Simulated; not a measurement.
**Single-point calculation of C3H9BrSn**

The run: single-point calculation of C3H9BrSn, SMILES [CH3][Sn]([CH3])([CH3])[Br]. Method and program: RPA (PBE)/def2-SVP, RKS, core potentials def2-SVP.

The geometry comes from this level: PBE0-D4/def2-TZVP.

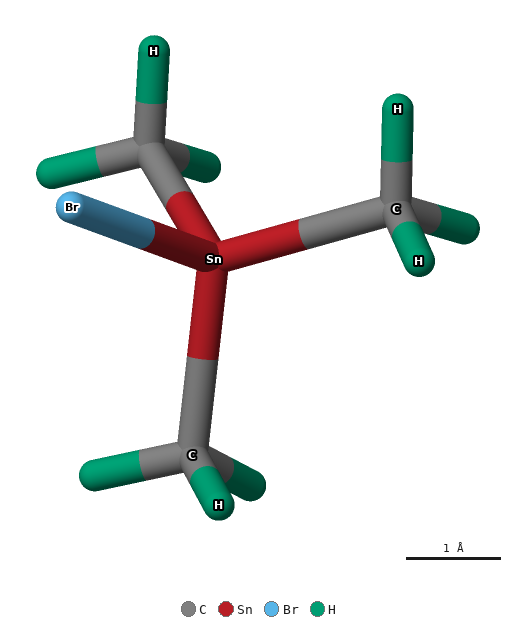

*The structure as given in the input (stick view, seen at a tilt). Sticks mark near contacts.*

Bond lengths as drawn: Br–Sn 2.51 Å, C–H 1.09 Å and C–Sn 2.13 Å.

## Input
```yaml
crystal:
  periodic: [false, false, false]
  atoms:
    - {symbol: C, position_ang: [-1.822820, 0.962680, 0.171230]}
    - {symbol: Sn, position_ang: [0.158770, 0.260810, -0.196830]}
    - {symbol: C, position_ang: [1.339290, 0.095160, 1.573410]}
    - {symbol: C, position_ang: [0.222870, -1.485800, -1.421580]}
    - {symbol: Br, position_ang: [1.256060, 2.062720, -1.556930]}
    - {symbol: H, position_ang: [-2.377790, 0.230160, 0.759830]}
    - {symbol: H, position_ang: [-1.781070, 1.904630, 0.717650]}
    - {symbol: H, position_ang: [-2.335180, 1.123410, -0.777050]}
    - {symbol: H, position_ang: [2.363750, -0.163030, 1.306210]}
    - {symbol: H, position_ang: [0.932010, -0.679300, 2.225600]}
    - {symbol: H, position_ang: [1.338620, 1.047390, 2.103370]}
    - {symbol: H, position_ang: [-0.230380, -2.329010, -0.897580]}
    - {symbol: H, position_ang: [1.258590, -1.726490, -1.660220]}
    - {symbol: H, position_ang: [-0.322740, -1.303330, -2.347110]}
basis:
  gaussian:
    orbitals: def2-SVP
    fitting: {mean_field: def2-universal-jkfit, correlation: def2-SVP-rifit.json}
hamiltonian: {xc: pbe}
correlation: {method: rpa}
output: {orbitals: {seedname: orbitals}}
```

Run on 1 thread of Arm Neoverse V2, 24 GiB of memory available, shared host.

Launched with:
```bash
dft run job.yaml --threads 1 --pin off --max-ram 3480MiB --events-out events.jsonl --progress --plain --runs-dir runs
```

## The program's output
```
Functional definition: PBE
  name "PBE"
  parameter kappa = 0.804
  parameter beta = 0.06672455060314922
  exchange = pbe_x(kappa = kappa, mu = beta*pi^2/3)
  correlation = pbe_c(beta = beta)
871 factors; integrals over basis functions are off by at most 2.4e-1 eV
511 factors; integrals over basis functions are off by at most 1.2e2 eV
mean field evaluation 1: about -79090.6100 eV, gradient 9.0e1 eV
mean field evaluation 2: about -79090.6015 eV, gradient 9.0e1 eV
mean field evaluation 4: about -79110.2422 eV, gradient 1.2e1 eV
mean field evaluation 8: about -79110.6816 eV, gradient 1.2e-1 eV
mean field evaluation 16: about -79110.6825 eV, gradient 9.0e-6 eV
mean field -79110.68251220 eV, -2907.2639591766 hartree, gradient 1.4e-6 eV, S^2 0.000000; 0 other end points of the search recorded, 0 dependent functions left out
16 core orbitals not correlated: weight in the atoms' cores, before any rotation towards them, 1.000 or more for the frozen orbitals, at most 0.000 for the correlated occupied ones
reference -79027.60189661 eV, -2904.2108028678 hartree; 26, 26 occupied and 103, 103 virtual orbitals, 511 factors
Total energy: -79062.14288903 eV, -2905.4801609265 hartree
```

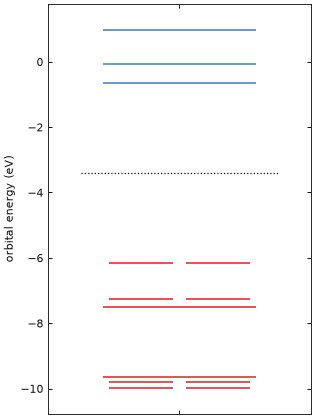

*Orbital energies near the frontier (SCF reference); the dotted line parts filled from empty levels, and levels within 0.02 eV of each other stand side by side.*

Highest filled −6.16 eV, lowest empty −0.66 eV, 5.50 eV apart.

## Summary

```json
{"quantity": "outcome", "value": "converged"}
{"quantity": "total energy", "value": "−2905.480161 hartree"}
{"quantity": "SCF energy", "value": "−2907.263961 hartree"}
{"quantity": "correlation energy", "value": "−1.269358 hartree"}
{"quantity": "basis functions", "value": "145"}
{"quantity": "SCF solution under orbital rotations", "value": "stable"}
{"quantity": "HOMO of the SCF reference", "value": "−6.16 eV"}
{"quantity": "LUMO of the SCF reference", "value": "−0.66 eV"}
{"quantity": "wall time", "value": "9 s"}
{"quantity": "peak memory", "value": "0.26 GiB"}
```
